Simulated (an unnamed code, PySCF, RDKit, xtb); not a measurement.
**C3H9AlO3: ranking a sample of isomers**

A sample of isomers of C3H9AlO3 is drawn. Aim: find which of them has the lowest free energy at 298.15 K, then its properties. The sample is small against all isomers, and the most stable one of this formula need not be in it.

Plan: many cheap relaxations first (GFN2-xTB), then density-functional screening, relaxation at PBE0-D4/def2-SVP, vibrations (at GFN2-xTB) and a final energy. The numbers are computed, not measured.

3 further runs of the same task are left out: 3 set aside as unsound or not needed.

## 1. Possible bonding patterns

Isomers were drawn by moving bonds and hydrogen atoms under normal valences; this is a sample, not all of them. O–O, O–halogen and N–halogen bonds and N–N–N chains are not drawn. That gives 12 candidates. 16 further drawn patterns joined in a later round (c776, c270, c655, c602, c539, c500, c129, c689 and others).

```
label                        SMILES     spin
 c029    C[C@H](O)[C@H](O)[AlH][OH]  singlet
 c307        C[C@H](CO)[O][AlH][OH]  singlet
 c419      C[C@H](CO)[Al]([OH])[OH]  singlet
 c513      OC[C@H](O)[CH2][AlH][OH]  singlet
 c632        CC(C)[O][Al]([OH])[OH]  singlet
 c639           C[O+]([AlH3-])COC=O  singlet
 c648      CO[C@H](C)[Al]([OH])[OH]  singlet
 c743   C[C@H](O)[C@@H](O)[AlH][OH]  singlet
 c779  C[C@H](O)[CH2][Al]([OH])[OH]  singlet
 c790          C[C@H](OCO)[AlH][OH]  singlet
 c880     [CH3][Al]([OH])[C@H](O)CO  singlet
 c934        CCO[CH2][Al]([OH])[OH]  singlet
```

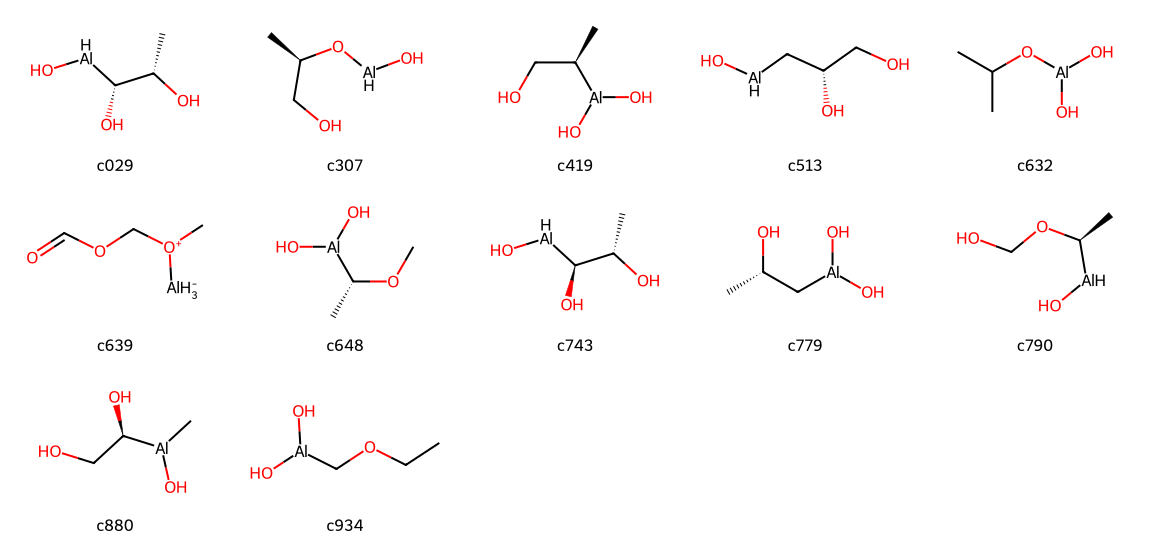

Structural formulas of the candidates.

Candidates are built by distance geometry, with a force field where one applies, in up to four conformers (letters a to d).

## 2. Search with GFN2-xTB

All 79 starts are relaxed the same way. One of them, c109b (drawn by moving bonds of c632c, generation 2, embedded by distance geometry and UFF), in full:

Contents of start.xyz:

```xyz
16
c109b
C     -2.235102    -1.386587    -3.225932
C     -1.674850    -0.936471    -1.914272
C      0.851622    -1.287228     1.211568
Al     0.082521     0.554943    -0.529789
O     -0.617027    -0.054989    -2.157336
O     -0.606618     2.075015     0.181971
O      1.419935    -0.363497     0.330953
H     -1.477310    -1.941280    -3.818740
H     -3.066427    -2.107279    -3.068255
H     -2.601807    -0.543570    -3.854789
H     -1.312756    -1.853859    -1.330586
H     -2.513307    -0.380274    -1.404365
H     -0.034394     2.781825    -0.150386
H      0.267398    -2.080081     0.630833
H      1.696874    -1.871600     1.700159
H      0.201921    -0.866075     1.994610
```

Launch:

```console
xtb start.xyz --gfn 2 --opt
```

The log of the run, shortened:

```text
* xtb version 6.7.1
[...]
          :  # basis functions                  43          :
[...]
          :  # electrons                        42          :
[...]
          :  Hamiltonian                  GFN2-xTB          :
[...]
          :  net charge                          0          :
          :  unpaired electrons                  0          :
[...]
   *** convergence criteria satisfied after 12 iterations ***
[...]
   *** GEOMETRY OPTIMIZATION CONVERGED AFTER 71 ITERATIONS ***
[...]
   *** convergence criteria satisfied after 3 iterations ***
[...]
         ::                     SUMMARY                     ::
         :::::::::::::::::::::::::::::::::::::::::::::::::::::
         :: total energy             -24.440430393189 Eh    ::
         :: gradient norm              0.000574490869 Eh/a0 ::
         :: HOMO-LUMO gap              4.442510198652 eV    ::
         ::.................................................::
         :: SCC energy               -24.669264171739 Eh    ::
         :: -> isotropic ES            0.109724903169 Eh    ::
         :: -> anisotropic ES          0.006364284199 Eh    ::
         :: -> anisotropic XC          0.001433539324 Eh    ::
         :: -> dispersion             -0.008139145721 Eh    ::
         :: repulsion energy           0.228833778551 Eh    ::
         :: add. restraining           0.000000000000 Eh    ::
         :: total charge               0.000000000000 e     ::
         :::::::::::::::::::::::::::::::::::::::::::::::::::::
[...]
        21        2.0000           -0.4098514             -11.1526 (HOMO)
        22                         -0.2465922              -6.7101 (LUMO)
[...]
          | TOTAL ENERGY              -24.440430393189 Eh   |
          | GRADIENT NORM               0.000574490869 Eh/α |
          | HOMO-LUMO GAP               4.442510198652 eV   |
           -------------------------------------------------
[...]
```

## 3. What the search left

79 of the 79 relaxations converged; the search merged 7 into others by its test of bonds and energy. 72 distinct structures remain, the lowest 22 here:

```
label  start                            SMILES after     spin  energy (kcal/mol)           note
c632c  drawn                  CC(C)[O][Al]([OH])[OH]  singlet                0.0               
c632d  drawn                  CC(C)[O][Al]([OH])[OH]  singlet                0.1               
c109b  drawn                     CC[O][Al]([OH])[O]C  singlet               13.9               
c510b  drawn                      CCC(O)[O][AlH][OH]  singlet               21.3               
c126a  drawn                      COC(C)[O][AlH][OH]  singlet               24.4               
c510a  drawn                      CCC(O)[O][AlH][OH]  singlet               25.8               
c307b  drawn                  C[C@H](CO)[O][AlH][OH]  singlet               26.7               
c307c  drawn                  C[C@H](CO)[O][AlH][OH]  singlet               26.9               
c779a  drawn  [CH3][CH]1[CH2][Al]([OH])([OH])[OH]1 ‡  singlet               28.6  bonds changed
c307d  drawn                  C[C@H](CO)[O][AlH][OH]  singlet               28.8               
c307a  drawn                  C[C@H](CO)[O][AlH][OH]  singlet               29.6               
c779b  drawn  [CH3][CH]1[CH2][Al]([OH])([OH])[OH]1 ‡  singlet               30.1  bonds changed
c779d  drawn  [CH3][CH]1[CH2][Al]([OH])([OH])[OH]1 ‡  singlet               31.2  bonds changed
c270b  drawn    [CH3][O]1[CH2][CH2][Al]1([OH])[OH] ‡  singlet               33.5  bonds changed
c419a  drawn    [CH3][CH]1[CH2][OH][Al]1([OH])[OH] ‡  singlet               34.3  bonds changed
c461b  drawn                 CC(O)[O][Al]([CH3])[OH]  singlet               38.0               
c461a  drawn                 CC(O)[O][Al]([CH3])[OH]  singlet               42.5               
c779c  drawn            C[C@H](O)[CH2][Al]([OH])[OH]  singlet               42.5               
c934d  drawn                  CCO[CH2][Al]([OH])[OH]  singlet               42.5               
c934c  drawn                  CCO[CH2][Al]([OH])[OH]  singlet               42.9               
c648a  drawn   [CH3][CH]1[O]([CH3])[Al]1([OH])[OH] ‡  singlet               43.5  bonds changed
c648c  drawn                CO[C@H](C)[Al]([OH])[OH]  singlet               44.9
```

‡ marks the bonded skeleton alone, with all bonds drawn single: no Lewis structure was assigned that passes a check against the bond lengths.

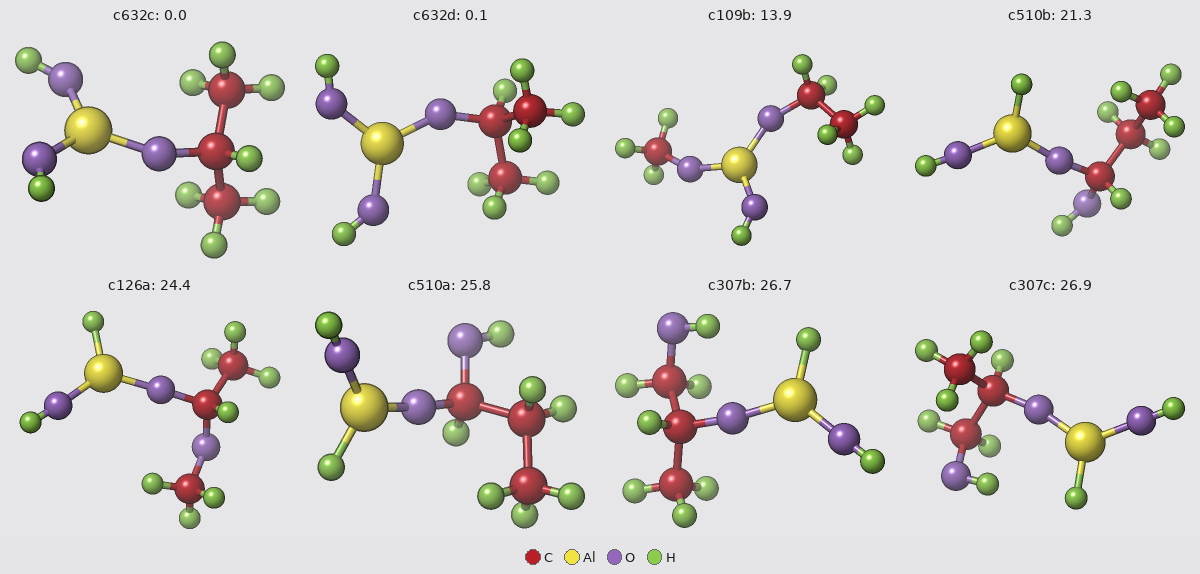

The 8 lowest minima that did not fall apart, with their GFN2-xTB energies in kcal/mol.

## 4. Second filter: single points

A choice of the minima (the low ones first, few conformers of a pattern, up to a cap) and the lowest that fell apart get a single point at r2SCAN-D4/def2-SVP on the tight-binding geometry, and one at HF/STO-3G for comparison. Some singlets are also tried as triplets at the same geometry (label ending in t). Within 30 kcal/mol but not screened, among others: c307d, c307a. The first, c632d:

Contents of input.yaml:

```yaml
crystal:
  periodic: [false, false, false]
  atoms:
    - {symbol: C, position_ang: [-0.475331, -1.720414, -0.305731]}
    - {symbol: C, position_ang: [0.088088, -0.328673, -0.567608]}
    - {symbol: C, position_ang: [0.768104, 0.230015, 0.680792]}
    - {symbol: Al, position_ang: [-2.541955, 0.886811, -1.006883]}
    - {symbol: O, position_ang: [-0.918634, 0.546948, -0.981788]}
    - {symbol: O, position_ang: [-3.012920, 2.363852, -1.605699]}
    - {symbol: O, position_ang: [-3.684839, -0.192886, -0.470982]}
    - {symbol: H, position_ang: [0.313341, -2.409202, -0.013680]}
    - {symbol: H, position_ang: [-1.218936, -1.656671, 0.485442]}
    - {symbol: H, position_ang: [-0.963771, -2.090023, -1.204133]}
    - {symbol: H, position_ang: [0.823475, -0.381525, -1.386373]}
    - {symbol: H, position_ang: [1.585141, -0.416583, 0.989733]}
    - {symbol: H, position_ang: [0.039484, 0.299949, 1.485983]}
    - {symbol: H, position_ang: [1.157808, 1.224687, 0.478862]}
    - {symbol: H, position_ang: [-2.556937, 3.118561, -1.952348]}
    - {symbol: H, position_ang: [-4.631075, -0.204339, -0.426585]}
basis:
  gaussian:
    orbitals: def2-SVP
hamiltonian:
  xc: {name: r2SCAN}
  dispersion: d4
scf:
  lower_state_search: off
output:
  orbitals: {seedname: orbitals}
```

Launch:

```console
dft run input.yaml --threads 2 --pin off --max-ram 6090MiB --events-out events.jsonl --progress --plain --runs-dir runs
```

The log of the run, shortened:

```text
Warning: RAYON_NUM_THREADS=2 ignored (pool sized by the plan → 2); use --threads N
Functional definition: r2SCAN
  name "r2SCAN"
[...]
1618 factors; their error is unknown
[...]
mean field -15985.28155783 eV, -587.4482620374 hartree, gradient 1.6e-6 eV, S^2 0.000000; 0 other end points of the search recorded, 0 dependent functions left out
reference -15985.28157160 eV, -587.4482625434 hartree; 32, 32 occupied and 115, 115 virtual orbitals, 1618 factors
Total energy: -15985.37120949 eV, -587.4515566750 hartree
Checks for a lower state left out: stability, starts, cluster_reference, orbital_swaps, neighbouring_geometries, increment
```

Run time: 3.3 s. Hardware: 2 threads of Arm Neoverse V2, shared host; peak memory 0.18 GiB.

Relative energies in kcal/mol, each column from its lowest structure that stays in one piece:

```
 label                                  SMILES     spin  GFN2-xTB  HF/STO-3G  r2SCAN-D4/def2-SVP
 c632c                  CC(C)[O][Al]([OH])[OH]  singlet       0.0        0.0                 0.0
 c632d                  CC(C)[O][Al]([OH])[OH]  singlet       0.1        0.6                 0.2
 c109b                     CC[O][Al]([OH])[O]C  singlet      13.9        3.9                15.9
 c779a  [CH3][CH]1[CH2][Al]([OH])([OH])[OH]1 ‡  singlet      28.6       25.9                23.4
 c510b                      CCC(O)[O][AlH][OH]  singlet      21.3       43.2                43.3
 c510a                      CCC(O)[O][AlH][OH]  singlet      25.8       46.5                46.7
 c307c                  C[C@H](CO)[O][AlH][OH]  singlet      26.9       51.9                50.5
 c307b                  C[C@H](CO)[O][AlH][OH]  singlet      26.7       52.1                50.7
 c126a                      COC(C)[O][AlH][OH]  singlet      24.4       42.0                51.6
c632ct                  CC(C)[O][Al]([OH])[OH]  triplet         –          –               143.0
c109bt                     CC[O][Al]([OH])[O]C  triplet         –          –               152.6
```

‡ marks the bonded skeleton alone, with all bonds drawn single: no Lewis structure was assigned that passes a check against the bond lengths.

Measured from c632c, GFN2-xTB misplaces c126a by 27 kcal/mol against r2SCAN-D4/def2-SVP, so minima dropped on its energies alone could hide the lowest isomer.

## 5. Third filter: density-functional geometries

3 candidates are relaxed at PBE0-D4/def2-SVP (chosen among the lowest in one piece). The first, c632d:

Edit input.yaml of step 4 so:

```diff
@@ -22,4 +22,7 @@
     orbitals: def2-SVP
+magnetization:
+  spin_polarized: false
+  initial_magnetization: 0
 hamiltonian:
-  xc: {name: r2SCAN}
+  xc: pbe0
   dispersion: d4
@@ -27,3 +30,3 @@
   lower_state_search: off
-output:
-  orbitals: {seedname: orbitals}
+relax:
+  f_tol: 0.006
```

Launch:

```console
dft run input.yaml --threads 2 --pin off --max-ram 6090MiB --events-out events.jsonl --progress --plain --runs-dir runs
```

The log of the run, shortened:

```text
Warning: RAYON_NUM_THREADS=2 ignored (pool sized by the plan → 2); use --threads N
[...]
Functional definition: PBE0
  name "PBE0"
[...]
1573 factors; integrals over basis functions are off by at most 2.9e-4 eV
[...]
mean field -15977.45176123 eV, -587.1605223194 hartree, gradient 3.6e-6 eV, S^2 0.000000; 0 other end points of the search recorded, 0 dependent functions left out
[...]
Atom 12 at    -0.524804     0.069889     1.424608 Å, force     0.000347     0.000381     0.000469 eV/Å
Atom 13 at     0.756122     1.178282     0.851041 Å, force    -0.000009     0.000002     0.000455 eV/Å
Atom 14 at    -2.765882     2.539436    -2.654307 Å, force    -0.000783    -0.000690     0.001279 eV/Å
Atom 15 at    -4.101340     0.466091     0.625026 Å, force     0.000540    -0.000422     0.000301 eV/Å
Dipole moment:    -0.008834     0.033256    -0.039138 e Å
Checks for a lower state left out: stability, starts, cluster_reference, orbital_swaps, neighbouring_geometries, increment
```

It took 82 s on 2 threads of Arm Neoverse V2, shared host; peak memory 0.37 GiB.

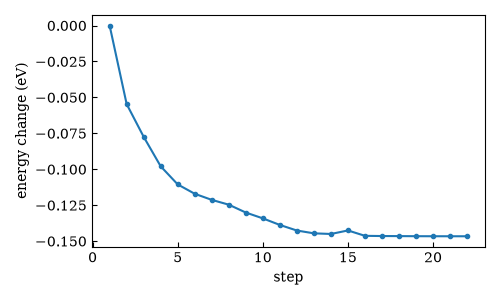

Energy along the run, all evaluated steps.

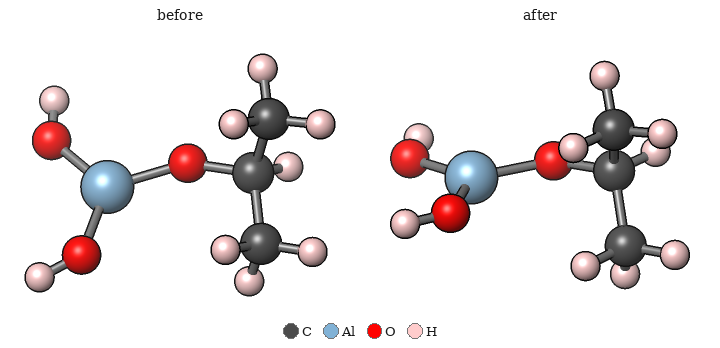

Before and after, at one scale.

After the run. Bond lengths: C1–C2 1.521 Å, C2–C3 1.521 Å, C2–O5 1.405 Å, Al4–O5 1.694 Å, Al4–O6 1.695 Å, Al4–O7 1.698 Å, C1–H8 1.101 Å, C1–H9 1.103 Å, C1–H10 1.101 Å, C2–H11 1.107 Å, C3–H12 1.101 Å, C3–H13 1.103 Å, C3–H14 1.101 Å, O6–H15 0.958 Å, O7–H16 0.958 Å. Some angles: C1–C2–C3 112.1°, C1–C2–O5 110.5°, C3–C2–O5 110.5°, C2–O5–Al4 132.9°, O5–Al4–O6 120.2°, O5–Al4–O7 119.8°, O6–Al4–O7 120.0°, C1–C2–H11 108.4°, C3–C2–H11 108.4°, O5–C2–H11 106.8°.

## 6. The relaxed candidates

```
label     spin  r2SCAN-D4/def2-SVP (kcal/mol)  PBE0-D4/def2-SVP, relaxed (kcal/mol)  time                   note
c632c  singlet                            0.0                                   0.0  62 s  same minimum as c632d
c632d  singlet                            0.2                                   0.0  82 s                       
c109b  singlet                           15.9                                  15.7  90 s
```

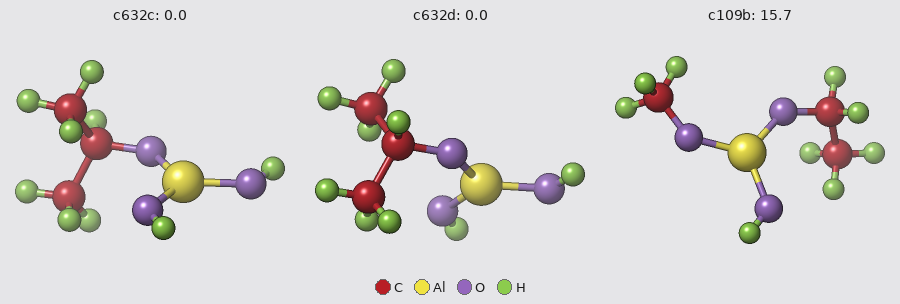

The relaxed structures, with energies at PBE0-D4/def2-SVP in kcal/mol.

## 7. Are they minima? Harmonic frequencies

The lowest few go on as finalists. In this search the thermal terms come from GFN2-xTB at its own nearest minimum. The first, c632d:

Contents of start.xyz:

```xyz
16
c632d
C     -0.369807    -1.734146    -0.677771
C      0.139270    -0.302860    -0.601412
C      0.402340     0.136266     0.830891
Al    -2.375748     0.987164    -0.914979
O     -0.762884     0.573874    -1.227489
O     -3.176399     2.108027    -1.903471
O     -3.190970     0.276661     0.393640
H      0.359597    -2.445129    -0.260030
H     -1.310347    -1.833407    -0.110258
H     -0.562137    -2.014878    -1.724456
H      1.089283    -0.240146    -1.165378
H      1.164749    -0.494618     1.313346
H     -0.524804     0.069889     1.424608
H      0.756122     1.178282     0.851041
H     -2.765882     2.539436    -2.654307
H     -4.101340     0.466091     0.625026
```

Launch:

```console
xtb start.xyz --gfn 2 --ohess tight
```

The log of the run, shortened:

```text
[...]
         ::                     SUMMARY                     ::
         :::::::::::::::::::::::::::::::::::::::::::::::::::::
         :: total energy             -24.462616108220 Eh    ::
         :: gradient norm              0.000288100490 Eh/a0 ::
         :: HOMO-LUMO gap              4.627556851281 eV    ::
         ::.................................................::
         :: SCC energy               -24.701130078607 Eh    ::
         :: -> isotropic ES            0.117430149393 Eh    ::
         :: -> anisotropic ES          0.005162293992 Eh    ::
         :: -> anisotropic XC          0.002202322965 Eh    ::
         :: -> dispersion             -0.009073965462 Eh    ::
         :: repulsion energy           0.238513970387 Eh    ::
         :: add. restraining           0.000000000000 Eh    ::
         :: total charge              -0.000000000000 e     ::
         :::::::::::::::::::::::::::::::::::::::::::::::::::::
[...]
          | TOTAL ENERGY              -24.462616108220 Eh   |
          | TOTAL ENTHALPY            -24.328550834200 Eh   |
          | TOTAL FREE ENERGY         -24.375902560977 Eh   |
          | GRADIENT NORM               0.000288058883 Eh/α |
[...]
```

## 8. Zero-point energy and free-energy terms

As xtb prints them, at 298.15 K, with its own treatment of low modes:

```
label                  SMILES     spin  lowest mode (cm⁻¹)  zero-point (kcal/mol)  G − E (kcal/mol)
c632d  CC(C)[O][Al]([OH])[OH]  singlet                   8                   76.9              54.4
c109b     CC[O][Al]([OH])[O]C  singlet                  25                   77.1              54.1
```

## 9. The final energy

Single points at CCSD(T)/def2-SVP + MP2/def2-TZVPP - MP2/def2-SVP on the refined geometries decide the order.

c632d, CCSD(T)/def2-SVP:

Contents of input.yaml:

```yaml
crystal:
  periodic: [false, false, false]
  atoms:
    - {symbol: C, position_ang: [-0.369807, -1.734146, -0.677771]}
    - {symbol: C, position_ang: [0.139270, -0.302860, -0.601412]}
    - {symbol: C, position_ang: [0.402340, 0.136266, 0.830891]}
    - {symbol: Al, position_ang: [-2.375748, 0.987164, -0.914979]}
    - {symbol: O, position_ang: [-0.762884, 0.573874, -1.227489]}
    - {symbol: O, position_ang: [-3.176399, 2.108027, -1.903471]}
    - {symbol: O, position_ang: [-3.190970, 0.276661, 0.393640]}
    - {symbol: H, position_ang: [0.359597, -2.445129, -0.260030]}
    - {symbol: H, position_ang: [-1.310347, -1.833407, -0.110258]}
    - {symbol: H, position_ang: [-0.562137, -2.014878, -1.724456]}
    - {symbol: H, position_ang: [1.089283, -0.240146, -1.165378]}
    - {symbol: H, position_ang: [1.164749, -0.494618, 1.313346]}
    - {symbol: H, position_ang: [-0.524804, 0.069889, 1.424608]}
    - {symbol: H, position_ang: [0.756122, 1.178282, 0.851041]}
    - {symbol: H, position_ang: [-2.765882, 2.539436, -2.654307]}
    - {symbol: H, position_ang: [-4.101340, 0.466091, 0.625026]}
basis:
  gaussian: {orbitals: def2-SVP}
correlation: {method: ccsd_t, frozen_orbitals: {O: 1, Al: 5, C: 1, H: 0}}
```

Launch:

```console
dft run input.yaml --threads 2 --pin off --max-ram 6090MiB --events-out events.jsonl --progress --plain --runs-dir runs
```

The log of the run, shortened:

```text
Warning: RAYON_NUM_THREADS=2 ignored (pool sized by the plan → 2); use --threads N
Functional definition: HF
  name "HF"
[...]
1452 factors; integrals over basis functions are off by at most 1.1e-3 eV
[...]
mean field -15923.69587845 eV, -585.1850300644 hartree, gradient 8.2e-7 eV, S^2 0.000000; 0 other end points of the search recorded, 0 dependent functions left out
11 core orbitals not correlated: weight in the atoms' cores, before any rotation towards them, 1.000 or more for the frozen orbitals, at most 0.000 for the correlated occupied ones
reference -15923.69587845 eV, -585.1850300644 hartree; 21, 21 occupied and 115, 115 virtual orbitals, 1452 factors
second order -28.55443683 eV of doubles, -0.00000000 eV of singles
cycle   1  -29.24319681 eV  change   -6.9e-1 eV  update   1.2e-1
[...]
cycle   9  -30.07365045 eV  change   -8.4e-6 eV  update   2.3e-5
perturbative correction -0.73708136 eV, -0.0270872403 hartree
Total energy: -15954.50661026 eV, -586.3173035739 hartree
```

It took 62 s on 2 threads of Arm Neoverse V2, shared host; peak memory 1.3 GiB.

## 10. c632d at MP2/def2-TZVPP

Contents of input.yaml:

```yaml
crystal:
  periodic: [false, false, false]
  atoms:
    - symbol: C
      position_ang: [-0.369807, -1.734146, -0.677771]
    - symbol: C
      position_ang: [0.139270, -0.302860, -0.601412]
    - symbol: C
      position_ang: [0.402340, 0.136266, 0.830891]
    - symbol: Al
      position_ang: [-2.375748, 0.987164, -0.914979]
    - symbol: O
      position_ang: [-0.762884, 0.573874, -1.227489]
    - symbol: O
      position_ang: [-3.176399, 2.108027, -1.903471]
    - symbol: O
      position_ang: [-3.190970, 0.276661, 0.393640]
    - symbol: H
      position_ang: [0.359597, -2.445129, -0.260030]
    - symbol: H
      position_ang: [-1.310347, -1.833407, -0.110258]
    - symbol: H
      position_ang: [-0.562137, -2.014878, -1.724456]
    - symbol: H
      position_ang: [1.089283, -0.240146, -1.165378]
    - symbol: H
      position_ang: [1.164749, -0.494618, 1.313346]
    - symbol: H
      position_ang: [-0.524804, 0.069889, 1.424608]
    - symbol: H
      position_ang: [0.756122, 1.178282, 0.851041]
    - symbol: H
      position_ang: [-2.765882, 2.539436, -2.654307]
    - symbol: H
      position_ang: [-4.101340, 0.466091, 0.625026]
basis:
  gaussian: {orbitals: def2-TZVPP}
correlation: {method: mp2, frozen_orbitals: {O: 1, Al: 5, C: 1, H: 0}}
```

Launch:

```console
dft run input.yaml --threads 2 --pin off --max-ram 6090MiB --events-out events.jsonl --progress --plain --runs-dir runs
```

The log of the run, shortened:

```text
Warning: RAYON_NUM_THREADS=2 ignored (pool sized by the plan → 2); use --threads N
[... 2 set-up lines as earlier in the session ...]
[...]
2123 factors; integrals over basis functions are off by at most 1.1e-3 eV
[...]
mean field -15937.43027539 eV, -585.6897598425 hartree, gradient 7.0e-6 eV, S^2 0.000000; 0 other end points of the search recorded, 0 dependent functions left out
11 core orbitals not correlated: weight in the atoms' cores, before any rotation towards them, 1.000 or more for the frozen orbitals, at most 0.000 for the correlated occupied ones
reference -15937.43027539 eV, -585.6897598425 hartree; 21, 21 occupied and 322, 322 virtual orbitals, 2123 factors
second order -35.94195283 eV of doubles, -0.00000000 eV of singles
Total energy: -15973.37222822 eV, -587.0106022465 hartree
```

It took 16 s on 2 threads of Arm Neoverse V2, shared host; peak memory 1.2 GiB.

(Continued in part 2 of 2.)
